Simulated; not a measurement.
## Electronic structure of CH₅AlOTe (SMILES C[Te][AlH][OH]) in real space

```xyz
9

C    -1.9791    0.7028   -2.9869
Al   -2.4015   -2.2052   -1.2230
O    -0.7115   -1.9608   -1.3241
Te   -3.7527   -0.4150   -2.3525
H    -1.9925    0.7596   -4.0820
H    -2.0394    1.7052   -2.5461
H    -1.0840    0.1754   -2.6349
H    -3.0372   -3.4525   -0.4805
H    -0.0266   -2.5277   -0.9592
```

Geometry: r2SCAN-D4/def2-SVP; core potentials replace the inner electrons of Te.

Computed with an electronic-structure code, isolated molecule in a Gaussian basis; Kohn-Sham density functional theory, functional PBE0.

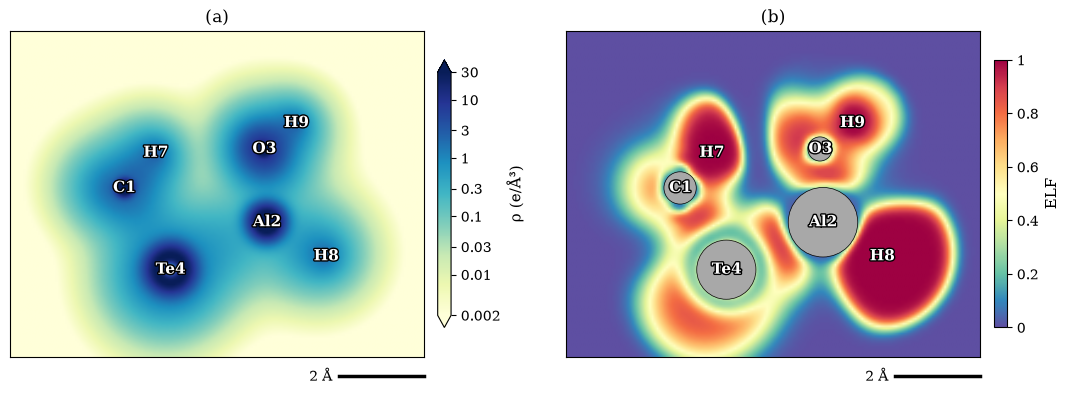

Figure 1. (a) electron density; (b) electron localisation function on the plane of atoms O3, Al2 and Te4. Grey discs cover the atomic cores in the ELF map.

Interpret the plot.

Answer. Atoms in the plane: C, Al, O, Te and H. Al–O (1.71 Å): ρ is about 0.88 e/Å³ halfway; the ELF peaks at about 0.90 in the valence shell of O, 0.6 Å from its nucleus, and is about 0.45 at the midpoint. C–Te (2.19 Å): ρ is about 0.72 e/Å³ halfway; the ELF peaks at about 0.90 between the atoms; a covalent bond. Al–Te (2.51 Å): ρ is about 0.54 e/Å³ halfway; the ELF peaks at about 0.90 between the atoms, as expected for a covalent bond. O–H (0.96 Å): ρ is about 3.7 e/Å³ halfway; the ELF climbs to about 1 towards the hydrogen, as it does in any bond to H: a covalent bond by its length. C–H (1.10 Å): ρ at the midpoint is about 2 e/Å³; the ELF climbs to about 1 towards the hydrogen; an ordinary covalent bond to hydrogen. The ELF also peaks beside Te4 and O3, away from the bonds: lone-pair regions.

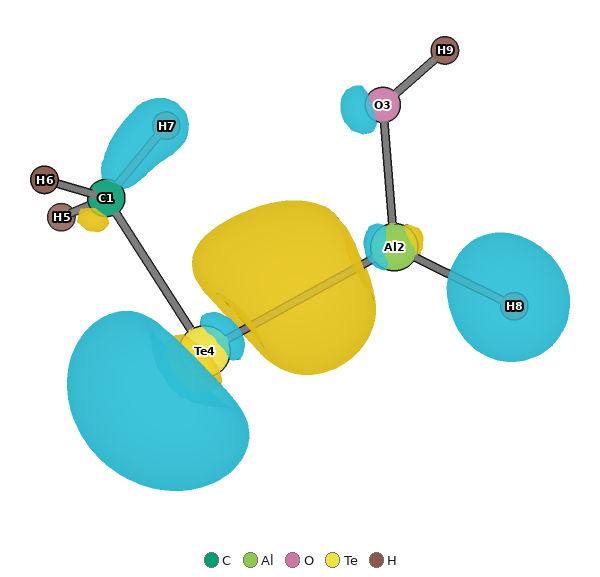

Figure 2. The HOMO−1 at ±0.15 Å⁻³ᐟ² (yellow and cyan are the two phases), seen at a tilt.

Describe this orbital and give its energy.

Answer. It lies mainly on Te4 (about 60 %), Al2 (about 20 %) and H8 (about 10 %). Its energy is −7.61 eV.

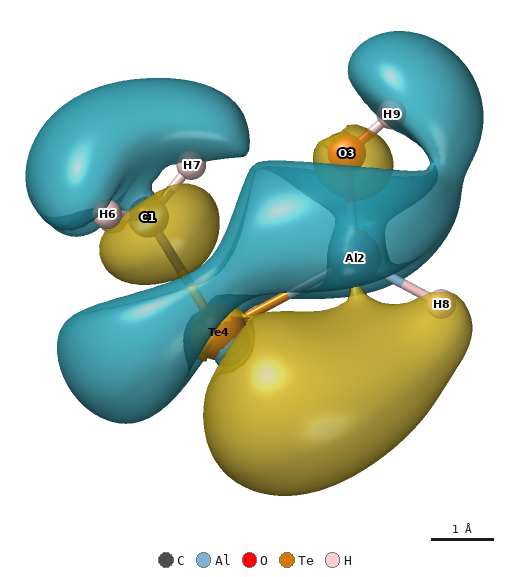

Figure 3. The LUMO at ±0.05 Å⁻³ᐟ² (yellow and cyan are the two phases), seen across its widest extent.

Where does this orbital lie, and at what energy?

Answer. It lies mainly on Te4 (about 35 %), Al2 (about 25 %) and C1 (about 15 %). Its energy is −1.02 eV.

Timing: the run behind this (9 atoms in its input) took 5.7 s (wall time) on 2 threads of Intel Xeon 6975P-C (Granite Rapids). Command: `dft run input.yaml --threads 2 --pin off --max-ram 4350MiB --events-out events.jsonl --progress --plain --runs-dir runs`. The host was shared, so the time is rough. The program was a development build.
